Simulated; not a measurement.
## C₄H₇NO: single-point calculation

The run: single-point calculation of C₄H₇NO, SMILES CC1=NCCO1. Method and program: HSE06/3-21G, RKS.

The geometry comes from this level: PBE0-D4/def2-TZVP.

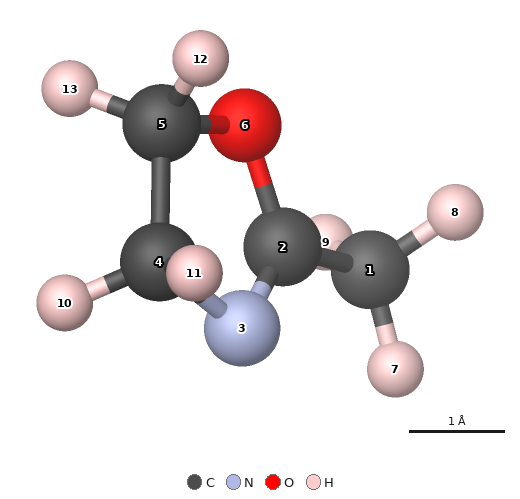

Fig. 1: The structure (ball-and-stick view, seen at a tilt; atoms are numbered from 1 in the order of the input).

## Input file
```yaml
crystal:
  periodic: [false, false, false]
  atoms:
    - {symbol: C, position_ang: [-1.359820, -0.816450, 1.439010]}
    - {symbol: C, position_ang: [-0.377510, -0.344290, 0.437550]}
    - {symbol: N, position_ang: [0.524080, -1.035830, -0.117470]}
    - {symbol: C, position_ang: [1.239190, -0.145560, -1.023300]}
    - {symbol: C, position_ang: [0.543370, 1.217660, -0.863660]}
    - {symbol: O, position_ang: [-0.484280, 0.966720, 0.105630]}
    - {symbol: H, position_ang: [-1.197090, -1.872220, 1.640680]}
    - {symbol: H, position_ang: [-2.375960, -0.662720, 1.069020]}
    - {symbol: H, position_ang: [-1.258220, -0.243200, 2.363190]}
    - {symbol: H, position_ang: [2.297590, -0.110470, -0.751630]}
    - {symbol: H, position_ang: [1.180300, -0.529250, -2.045330]}
    - {symbol: H, position_ang: [0.070050, 1.576310, -1.779680]}
    - {symbol: H, position_ang: [1.198290, 1.999320, -0.474030]}
basis:
  gaussian:
    orbitals: 3-21G.json
hamiltonian:
  xc: hse06
```

Run on 1 thread of Arm Neoverse V1, 24 GiB of memory available, shared host.

Launch command:
```bash
dft run run.yaml --threads 1 --pin off --max-ram 3480MiB --events-out events.jsonl --progress --plain --runs-dir runs
```

## The program's output
```
Functional definition: HSE06
  name "HSE06"
  parameter a = 0.25
  parameter omega = 0.11/bohr
  exchange = pbe_x - a*pbe_x_sr(omega) + a*exact_x_sr(omega)
  correlation = pbe_c
871 factors; integrals over basis functions are off by at most 1.0e-3 eV
121 factors; integrals over basis functions are off by at most 2.6e-7 eV
mean field evaluation 1: about -7741.8681 eV, gradient 4.6e1 eV
mean field evaluation 2: about -7738.7269 eV, gradient 5.8e1 eV
mean field evaluation 4: about -7746.2593 eV, gradient 3.0e0 eV
mean field evaluation 8: about -7746.3936 eV, gradient 9.2e-2 eV
mean field evaluation 16: about -7746.3936 eV, gradient 6.1e-5 eV
mean field -7746.39362514 eV, -284.6747150298 hartree, gradient 6.1e-5 eV, S^2 0.000000; 0 other end points of the search recorded, 0 dependent functions left out
reference -7746.39365273 eV, -284.6747160436 hartree; 23, 23 occupied and 45, 45 virtual orbitals, 871 factors
Total energy: -7746.39365273 eV, -284.6747160436 hartree
```

## Results in brief

```json
{"quantity": "outcome", "value": "converged"}
{"quantity": "total energy", "value": "−284.674716 hartree"}
{"quantity": "basis functions", "value": "68"}
{"quantity": "SCF solution under orbital rotations", "value": "stable"}
{"quantity": "wall time", "value": "2.7 s"}
{"quantity": "peak memory", "value": "0.14 GiB"}
```
